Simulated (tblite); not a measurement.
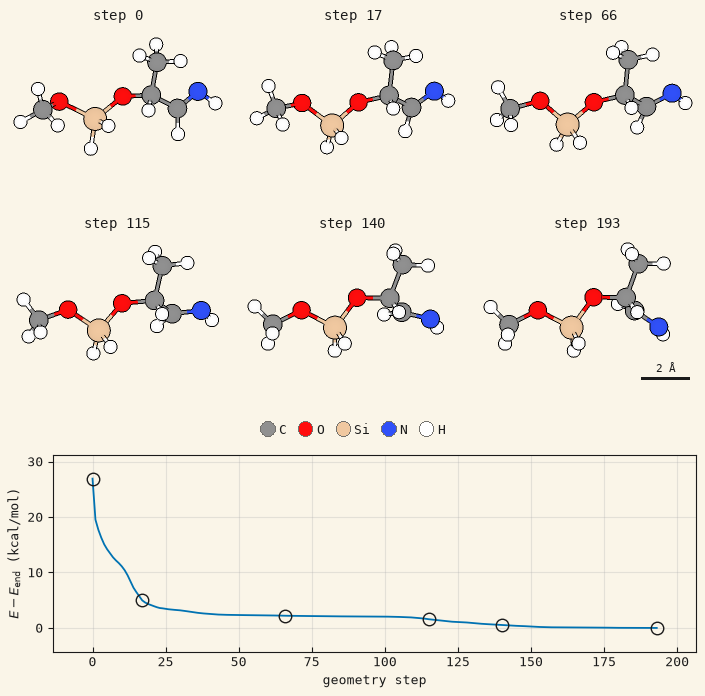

Frames of a relaxation of C₄H₁₁NO₂Si, marked on the history of the run. The picture is a ball-and-stick view, seen at a tilt.

Theory: GFN2-xTB geometry optimisation, gas phase in tblite 0.8.0. 

Q: Describe the path.

A: The energy falls by 26.9 kcal/mol in 193 geometry steps. The atom that moves furthest after the best rigid fit is an H atom (2.25 Å). By element the largest moves are H 2.25 Å, N 1.26 Å, O 1.24 Å, Si 0.69 Å, C 0.63 Å. Near-neighbour distances that change, for instance: O–Si 1.715 → 1.610 Å, C–H 1.136 → 1.086 Å, C–C 1.491 → 1.530 Å, H–N 1.052 → 1.018 Å. Bond angles that change, for instance: O–Si–O 113.5° → 98.7°, Si–O–C 113.1° → 126.0°, O–Si–H 106.0° → 111.7°. Among other motions, groups turn about C–C by about 115°, C–O by about 65°, O–Si by about 50°. The run took 1.5 s on 1 thread of Arm Neoverse V1, with other jobs on the host. From step 0 to 17: an H atom moves most (0.53 Å), energy −21.9 kcal/mol. From step 17 to 66: an O atom moves most (0.41 Å), energy −2.77 kcal/mol. From step 66 to 115: an H atom moves most (0.67 Å), energy −0.63 kcal/mol. From step 115 to 140: an H atom moves most (0.61 Å), energy −1.04 kcal/mol. From step 140 to 193: an H atom moves most (0.49 Å), energy −0.53 kcal/mol.
